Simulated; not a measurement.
# H₂O₆Ta₂: what the fields show

Input

```
crystal:
  periodic: [false, false, false]
  atoms:
    - {symbol: Ta, position_ang: [0.114257, 0.212480, -1.071005]}
    - {symbol: Ta, position_ang: [0.186695, -0.242869, 1.944134]}
    - {symbol: O, position_ang: [-1.120714, -1.188385, 2.583346]}
    - {symbol: O, position_ang: [-0.294167, 1.376217, 0.886697]}
    - {symbol: O, position_ang: [-1.248050, 1.435322, -0.227934]}
    - {symbol: O, position_ang: [-0.726642, -0.743296, -2.489920]}
    - {symbol: O, position_ang: [0.795058, -1.051043, 0.330671]}
    - {symbol: O, position_ang: [1.432560, 1.124547, -1.738386]}
    - {symbol: H, position_ang: [1.440279, -0.107382, 3.231234]}
    - {symbol: H, position_ang: [-0.579276, -0.815603, -3.448839]}
basis:
  gaussian: {orbitals: def2-TZVP, initial_orbitals: start.molden}
hamiltonian: {xc: pbe0, dispersion: d4}
scf: {omitted_lower_state_checks: [starts]}
output: {orbitals: {seedname: orbitals}}
```

Launched as:

```sh
dft run in.yaml --threads 4 --pin off --events-out ev --progress --plain --max-ram 4787MiB
```

Geometry: PBE-D4/def2-SVP; core potentials replace the inner electrons of Ta.

All numbers below come from RKS PBE0-D4/def2-TZVP.

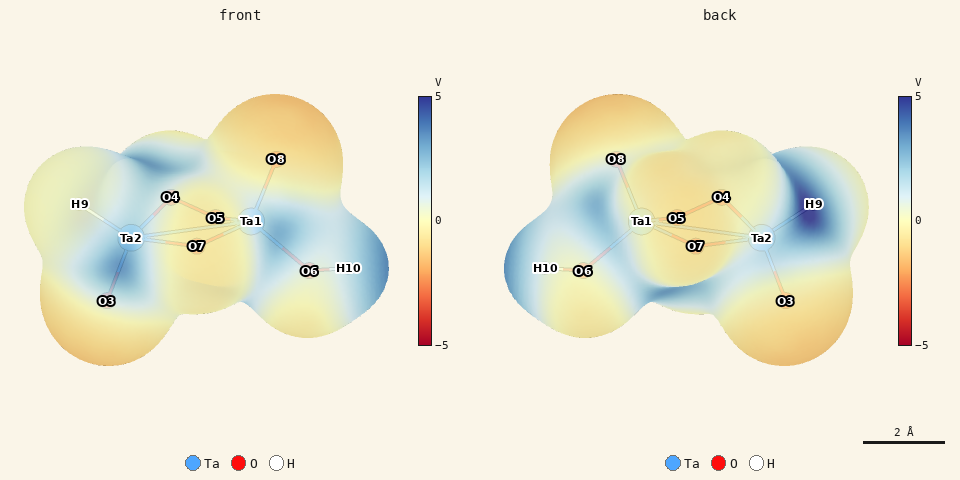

Figure 1. The electrostatic potential painted on the density surface at 0.002 e/bohr³, seen from the front and from behind; the colour scale runs from red (negative) to blue (positive).

> Which sites attract a positive test charge, and which a negative one?

A positive charge is drawn to the negative regions and a negative charge to the positive ones. The most negative region (about −1.4 V) lies over O8, the most positive (about +4.7 V) over Ta2. O8 is a likely acceptor of a hydrogen bond.

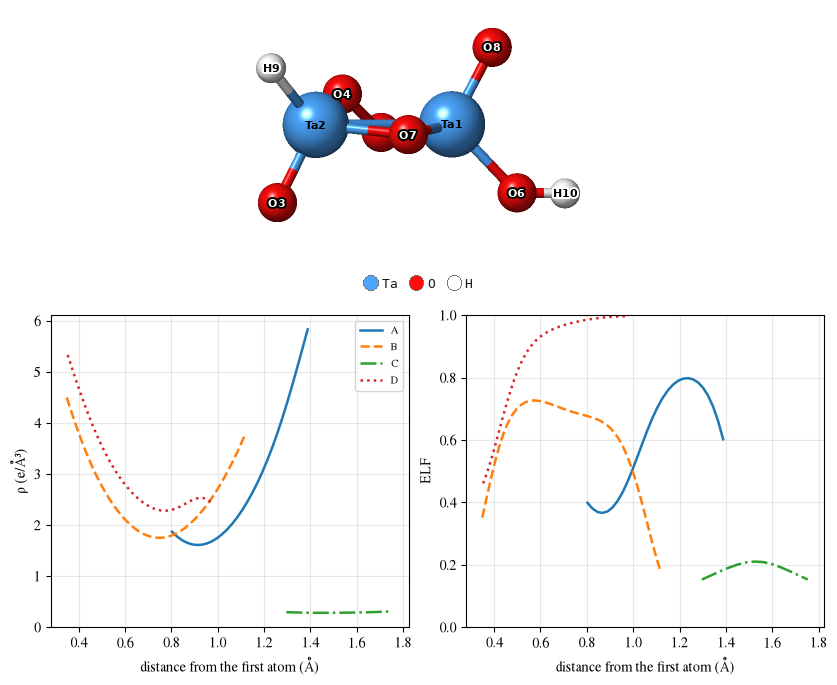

Figure 2. Electron density and electron localisation function along straight lines between neighbouring atoms. The curves leave out the atomic cores. The structure is drawn too.

> Which curve belongs to which contact (O–H, O–O, Ta–O and Ta–Ta)? The first atom named is at distance zero.

Curve A: Ta–O (1.74 Å): the density is about 1.7 e/Å³ at the midpoint; the ELF peaks at about 0.80 in the valence shell of O, 0.5 Å from its nucleus, and drops to about 0.35 between the two atoms. Curve B: O–O (1.47 Å): ρ at the midpoint is about 1.8 e/Å³; the ELF peaks at about 0.75 between the atoms. Curve C: Ta–Ta (3.05 Å): ρ at the midpoint is about 0.28 e/Å³; the ELF is about 0.20 at the midpoint. Curve D: O–H (0.97 Å): ρ at the midpoint is about 3.7 e/Å³; the ELF climbs to about 1 towards the hydrogen, as it does in any bond to H: an ordinary covalent bond to hydrogen.

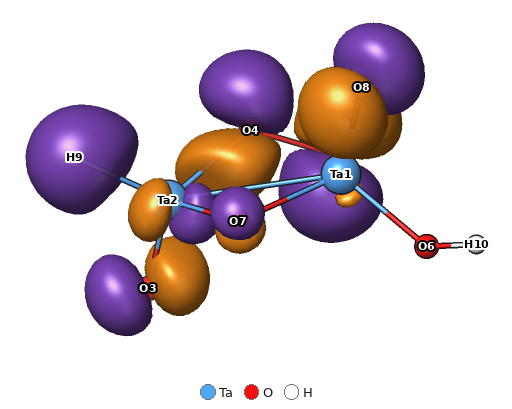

Figure 3. One frontier orbital at ±0.08 Å⁻³ᐟ² (orange and purple are the two phases), seen at a tilt.

> Which orbital is it: HOMO or LUMO?

The HOMO, at −8.92 eV. Its weight (Hirshfeld) is mainly on O5 (about 40 %), O4 (about 20 %), O8 (about 15 %), Ta2 (about 10 %) and O3 (about 5 %).

Timing: the PBE0-D4/def2-TZVP single point behind this (10 atoms in its input) needed 8.5 s of wall time on 4 threads of Arm Neoverse V1. The host was shared, and the program was a development build.
